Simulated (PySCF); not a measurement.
# C5H4F4S: runs on many settings, part 2 of 2

PySCF 2.14.0. Atoms count from 0. Earlier steps stand in the parts before.

## (5) J couplings: PBE0/6-31++G**

Job settings and geometry (Å):

```
{"job": {"kind": "j", "xc": "PBE0", "basis": "6-31++G**"}, "charge": 0, "multiplicity": 1}
F     -2.111648     1.012060    -1.435388
C     -1.516539     1.111128    -0.207685
C     -1.523438    -0.249885     0.490811
C     -0.158667    -0.842218     0.362097
C      0.779047    -0.005914    -0.074878
C      2.224941    -0.328371    -0.264886
F      2.630312    -0.168108    -1.531650
F      2.494230    -1.601552     0.064017
F      3.024865     0.437772     0.492373
S      0.233002     1.626516    -0.433274
H     -2.047771     1.901306     0.328649
H     -2.277612    -0.883728     0.019534
H     -1.780800    -0.140020     1.546879
H      0.029401    -1.869459     0.621234
```

Method: PBE0/6-31++G** indirect spin-spin coupling, non-relativistic, gas phase.

Output:

```text
coarse grid: 13880 points
cycle   1  E = -989.6432994456  dE =  1.782e+00  |g| = 9.145e-01  |ddm| = 7.363e+00
cycle   2  E = -989.4776145450  dE =  1.657e-01  |g| = 1.383e+00  |ddm| = 6.644e+00
cycle   3  E = -989.7958453470  dE = -3.182e-01  |g| = 1.070e-01  |ddm| = 4.195e+00
cycle   4  E = -989.7977073461  dE = -1.862e-03  |g| = 6.558e-02  |ddm| = 6.368e-01
cycle   5  E = -989.7987683341  dE = -1.061e-03  |g| = 1.567e-02  |ddm| = 2.564e-01
cycle   6  E = -989.7988203648  dE = -5.203e-05  |g| = 4.470e-03  |ddm| = 5.130e-02
cycle   7  E = -989.7988249825  dE = -4.618e-06  |g| = 9.568e-04  |ddm| = 1.963e-02
final grid: 135696 points
cycle   8  E = -989.7622511596  dE = -3.229e-05  |g| = 1.119e-02  |ddm| = 1.700e-01
cycle   9  E = -989.7622185493  dE =  3.261e-05  |g| = 1.655e-02  |ddm| = 7.098e-02
cycle  10  E = -989.7622800213  dE = -6.147e-05  |g| = 1.044e-03  |ddm| = 4.892e-02
cycle  11  E = -989.7622802349  dE = -2.136e-07  |g| = 4.655e-04  |ddm| = 4.496e-03
cycle  12  E = -989.7622802822  dE = -4.732e-08  |g| = 1.286e-04  |ddm| = 1.670e-03
cycle  13  E = -989.7622802856  dE = -3.366e-09  |g| = 3.826e-05  |ddm| = 4.457e-04
cycle  14  E = -989.7622802860  dE = -3.708e-10  |g| = 1.071e-05  |ddm| = 2.849e-04
converged SCF energy = -989.7622802860

Indirect spin-spin couplings (Hz)
  i      j    bonds     total        FC       PSO       DSO        SD
  0 F    1 C    1   -217.902  -234.931     4.504     1.080    11.445
  0 F    2 C    2     21.585    21.573    -1.025     0.086     0.952
  0 F    3 C    3      1.014     2.207    -0.874    -0.052    -0.267
  0 F    4 C    3     -4.301    -3.803    -0.138    -0.015    -0.345
  0 F    5 C    4      1.240     1.218     0.044    -0.084     0.061
  0 F    6 F    5     -0.680    -1.087     0.293    -0.223     0.338
  0 F    7 F    5     -0.766     0.114    -0.247    -0.636     0.003
  0 F    8 F    5     -1.845    -1.277     0.785    -0.838    -0.515
  0 F    9 S    2     31.054    14.788     9.344     0.010     6.912
  0 F   10 H    2     53.015    53.011     3.804    -0.571    -3.229
  0 F   11 H    3     31.172    31.357    -0.205     0.836    -0.816
  0 F   12 H    3     35.792    37.313     0.194    -1.502    -0.212
  0 F   13 H    4     -1.651    -0.861     0.465    -1.019    -0.235
  1 C    6 F    4     -0.201     0.013    -0.018    -0.146    -0.051
  1 C    7 F    4      0.655     0.913    -0.140    -0.179     0.060
  1 C   10 H    1    184.832   183.837    -0.343     1.338         -
  1 C   11 H    2     -5.799    -5.988     0.066     0.123         -
  1 C   12 H    2      2.748     2.707    -0.094     0.134         -
  1 C   13 H    3      7.953     8.051     0.219    -0.316         -
  2 C    6 F    4     -0.565    -0.521     0.153    -0.190    -0.007
  2 C    7 F    4     -0.433    -0.267    -0.012    -0.127    -0.027
  2 C    8 F    4     -0.509    -0.454     0.141    -0.178    -0.018
  2 C   10 H    2      1.134     1.184    -0.023    -0.027         -
  2 C   11 H    1    153.977   152.408     0.533     1.037         -
  2 C   12 H    1    149.756   148.101     0.648     1.007         -
  2 C   13 H    2      4.158     4.287     0.034    -0.163         -
  3 C    6 F    3      7.675     8.353     1.724    -0.165    -2.237
  3 C    7 F    3      1.707     2.416    -1.610     0.218     0.681
  3 C    8 F    3      8.393     8.994     1.770    -0.165    -2.206
  3 C   10 H    3      5.310     5.522     0.106    -0.318         -
  3 C   11 H    2     -8.535    -8.521    -0.044     0.030         -
  3 C   12 H    2    -10.616   -10.675     0.020     0.038         -
  3 C   13 H    1    181.682   180.812    -0.221     1.091         -
  4 C    6 F    2     28.914    29.419    -2.376     0.287     1.584
  4 C    7 F    2     33.574    35.404    -1.847     0.261    -0.244
  4 C    8 F    2     28.575    29.270    -2.489     0.288     1.506
  4 C   10 H    3      3.851     4.111     0.022    -0.282         -
  4 C   11 H    3     10.502    10.621     0.108    -0.227         -
  4 C   12 H    3     10.318    10.455    -0.024    -0.113         -
  4 C   13 H    2     -0.203     1.221    -1.292    -0.133         -
  5 C    6 F    1   -236.710  -215.341   -28.961     1.605     5.988
  5 C    7 F    1   -234.848  -214.850   -27.951     1.599     6.354
  5 C    8 F    1   -235.393  -215.042   -28.155     1.603     6.202
  5 C   10 H    4      0.540     0.626     0.145    -0.231         -
  5 C   11 H    4     -1.232    -1.217     0.131    -0.146         -
  5 C   12 H    4     -2.330    -2.319     0.104    -0.114         -
  5 C   13 H    3      3.164     3.057    -0.140     0.247         -
  6 F    7 F    2    123.880   107.842   -24.618     0.027    40.628
  6 F    8 F    2    130.238   112.449   -24.780     0.047    42.522
  6 F    9 S    3     -0.424     0.185    -0.787     0.030     0.148
  6 F   10 H    5     -0.608    -0.017     0.554    -1.091    -0.054
  6 F   11 H    5      6.292     6.592     0.378    -0.684     0.007
  6 F   12 H    5      3.537     3.814     0.645    -1.069     0.146
  6 F   13 H    4     -3.894    -3.063     0.931    -0.793    -0.969
  7 F    8 F    2    128.368   108.560   -21.492     0.029    41.272
  7 F    9 S    3     -0.118    -0.531    -0.343    -0.077     0.833
  7 F   10 H    5      1.957     2.460     0.538    -1.051     0.010
  7 F   11 H    5     -0.231    -0.002     0.336    -0.522    -0.043
  7 F   12 H    5     -0.192     0.044     0.345    -0.536    -0.045
  7 F   13 H    4      1.791     1.637    -1.368     1.607    -0.084
  8 F    9 S    3     -0.529    -0.046    -0.726     0.033     0.211
  8 F   10 H    5     -0.602    -0.107     0.363    -0.773    -0.085
  8 F   11 H    5      1.524     1.726     0.663    -1.054     0.190
  8 F   12 H    5      7.526     7.820     0.243    -0.485    -0.052
  8 F   13 H    4     -4.045    -3.243     0.961    -0.807    -0.957
  9 S   10 H    2      5.867     6.401    -0.533    -0.001         -
  9 S   11 H    3     -0.040     0.225    -0.163    -0.103         -
  9 S   12 H    3      0.439     0.637    -0.148    -0.051         -
  9 S   13 H    3      0.843     0.876     0.091    -0.124         -
 10 H   11 H    3      0.055     0.389     1.016    -1.349         -
 10 H   12 H    3      6.855     6.435    -0.283     0.703         -
 11 H   12 H    2    -22.053   -21.852     1.696    -1.898         -
 11 H   13 H    3      4.255     4.184     0.263    -0.191         -
 12 H   13 H    3      3.646     3.749     0.570    -0.672         -
```

Wall time 29 s (1 thread of AMD EPYC 9R45, shared host); peak memory 0.98 GiB.

The basis is not made for couplings: without tight functions at the nuclei these values are rough.

Beyond four bonds or across contacts, the largest of 1 Hz or more: F8–H12 7.5 Hz, F6–H11 6.3 Hz, F6–H12 3.5 Hz, F7–H10 2.0 Hz.

Couplings of 1 Hz or more over one to four bonds, nine at most for each number, with means over like pairs (isotopes 13C, 19F, 1H, 33S):

```csv
pair,bonds,J (Hz),Fermi contact (Hz),dihedral (°)
C5–F6,1,-235.7,-215.1,–
F0–C1,1,-217.9,-234.9,–
C1–H10,1,184.8,183.8,–
C3–H13,1,181.7,180.8,–
C2–H11,1,154.0,152.4,–
C2–H12,1,149.8,148.1,–
F6–F7,2,127.5,109.6,–
F0–H10,2,53.0,53.0,–
F0–S9,2,31.1,14.8,–
C4–F6,2,30.4,31.4,–
H11–H12,2,-22.1,-21.9,–
F0–C2,2,21.6,21.6,–
C3–H12,2,-10.6,-10.7,–
C3–H11,2,-8.5,-8.5,–
S9–H10,2,5.9,6.4,–
F0–H12,3,35.8,37.3,-138
F0–H11,3,31.2,31.4,-19
C4–H11,3,10.5,10.6,131
C4–H12,3,10.3,10.5,-109
C1–H13,3,8.0,8.1,-169
H10–H12,3,6.9,6.4,-18
C3–F6,3,5.9,6.6,–
C3–H10,3,5.3,5.5,-138
F0–C4,3,-4.3,-3.8,-105
C5–H12,4,-2.3,-2.3,–
F6–H13,4,-2.0,-1.6,–
F0–H13,4,-1.7,-0.9,–
F0–C5,4,1.2,1.2,–
C5–H11,4,-1.2,-1.2,–
```

Means hide unlike values in this fixed geometry: C3–F6 from 1.7 to 8.4 Hz; F6–H13 from -4.0 to 1.8 Hz. They hold only if the pairs exchange fast.

The spin-dipole term was solved for some atoms only; pairs without it lack that part.

The response was solved for the nuclei of F, H alone, so couplings that need other nuclei can be missing.

Quadrupole couplings from the field gradients of the same density:

```csv
atom,isotope,eQq/h (MHz),η
S9,33S,41.6,0.72
```

Shifts (PBE0/pcSseg-1, unscaled) and these couplings together give the proton spectrum at 300 MHz below.

1H NMR δ 6.64 (m, 1H), 6.23 (m, 1H), 3.42 (m, 1H), 3.28 (m, 1H).

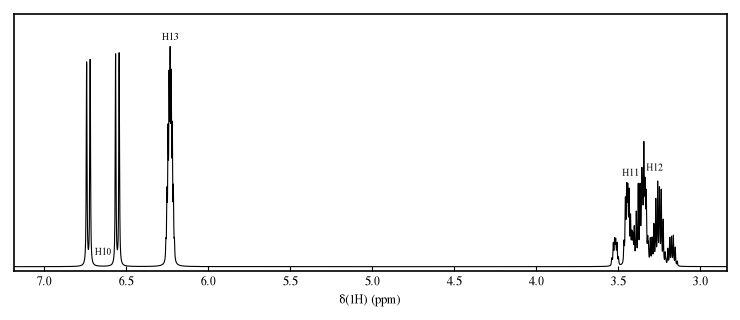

Simulated proton spectrum at 300 MHz, by exact diagonalisation of each spin system; lines 1.2 Hz wide, exchangeable protons uncoupled.

## (6) Excited states and response: PBE0/def2-SVPD

Settings changed since step 5:

```diff
@@ -1,2 +1,2 @@
-{"job": {"kind": "j", "xc": "PBE0", "basis": "6-31++G**"}, "charge": 0, "multiplicity": 1}
+{"job": {"kind": "uv", "xc": "PBE0", "basis": "def2-SVPD", "nstates": 1, "ntriplets": 5, "tda": true}, "charge": 0, "multiplicity": 1}
 F     -2.111648     1.012060    -1.435388
```

With the program's defaults for keys left out, this is: TDA PBE0/def2-SVPD, vertical, gas phase, core orbitals frozen in the response.

Output:

```text
coarse grid: 13880 points
cycle   1  E = -988.9549901388  dE =  1.686e+00  |g| = 9.290e-01  |ddm| = 6.519e+00
cycle   2  E = -988.7865645221  dE =  1.684e-01  |g| = 1.397e+00  |ddm| = 2.700e+00
cycle   3  E = -989.1092153760  dE = -3.227e-01  |g| = 1.109e-01  |ddm| = 1.673e+00
cycle   4  E = -989.1110905829  dE = -1.875e-03  |g| = 6.876e-02  |ddm| = 3.897e-01
cycle   5  E = -989.1122494197  dE = -1.159e-03  |g| = 1.623e-02  |ddm| = 1.769e-01
cycle   6  E = -989.1123039818  dE = -5.456e-05  |g| = 4.704e-03  |ddm| = 4.087e-02
cycle   7  E = -989.1123090424  dE = -5.061e-06  |g| = 9.855e-04  |ddm| = 1.442e-02
final grid: 135696 points
cycle   8  E = -989.2280991204  dE = -3.692e-05  |g| = 9.902e-03  |ddm| = 1.334e-01
cycle   9  E = -989.2280727649  dE =  2.636e-05  |g| = 1.453e-02  |ddm| = 4.218e-02
cycle  10  E = -989.2281220215  dE = -4.926e-05  |g| = 1.062e-03  |ddm| = 2.929e-02
cycle  11  E = -989.2281222509  dE = -2.294e-07  |g| = 4.650e-04  |ddm| = 3.690e-03
cycle  12  E = -989.2281222975  dE = -4.664e-08  |g| = 1.280e-04  |ddm| = 1.041e-03
cycle  13  E = -989.2281223010  dE = -3.428e-09  |g| = 3.702e-05  |ddm| = 3.638e-04
cycle  14  E = -989.2281223013  dE = -3.417e-10  |g| = 1.038e-05  |ddm| = 1.113e-04
converged SCF energy = -989.2281223013

Static polarisability (au): isotropic 78.769, principal 61.580 83.141 91.585

Singlet excitations
state   eV       nm        f      main configurations
  1   5.1588    240.3   0.00116   H->L+1 0.96

Triplet excitations (Tamm-Dancoff, eV): 3.5701 4.6852 6.1155 6.2455 6.3901
```

Wall time 20 s (1 thread of AMD EPYC 9R45, shared host); peak memory 0.99 GiB.

This run: HOMO -7.02 eV, LUMO -0.94 eV; lowest singlet 5.16 eV.

## (7) What came out

This closing draws on all 2 parts.

| quantity | value |
| --- | --- |
| 13C shifts against TMS (PBE0/pcSseg-1) | 140.9, 130.0, 129.8, 109.4, 48.5 ppm |
| 1H shifts against TMS (PBE0/pcSseg-1) | 6.64, 6.23, 3.42, 3.28 ppm |
| 19F shifts against CFCl3 (PBE0/pcSseg-1, means over atoms taken as alike) | -78.0, -148.5 ppm |
| 33S shifts against CS2 (PBE0/pcSseg-1) | 160 ppm |
| potential on the surface of density 0.002 e/bohr³, 1st and 99th percentile | -0.82 V and 1.41 V |
| lowest singlet (PBE0/def2-SVPD) | 5.14 eV (241 nm), f = 0.003 |
| brightest single state of those computed | state 2, 5.30 eV, f = 0.104 |
| lowest triplet | 3.57 eV |
| largest coupling of the table (PBE0/6-31++G**) | 1J(C,F) C5–F6, -235.7 Hz (mean over like pairs) |

In words: Single values in the summary come from the first sound run of each kind (PBE0/pcSseg-1; PBE0/def2-SVPD; PBE0/6-31++G**), which need not be the best level. H10 (hydrogen on an sp3 CH bonded to F and S) lies farthest downfield among hydrogen, at 6.64 ppm; its carbon carries F, an electronegative neighbour. At PBE0/pcSseg-1: The largest span, 451 ppm, is at S9, where the paramagnetic term is -711 ppm. By nearest atom (PBE0/pcSseg-1), the HOMO sits on S9 54 %; C3 21 % and the LUMO on C3, C4 about 31 % each; H13 8 %. The lowest singlet, at 5.14 eV, is HOMO→LUMO+1 0.94 and is weak; of the 6 states computed, the strongest absorption comes from state 2 at 5.30 eV. The lowest triplet lies 1.57 eV below the lowest singlet (triplets in Tamm-Dancoff, singlets in full TDDFT). In the run at PBE0/6-31++G**, the largest coupling of the table is C5–F6 (mean over like pairs), -235.7 Hz, of which the Fermi-contact term gives -215.1 Hz. Couplings across rotatable bonds belong to this one conformer; where others are populated, the observed values are averages. Density functionals describe couplings to fluorine poorly, F–F couplings above all, so those rows are rough. Couplings from bases without tight functions are rough.
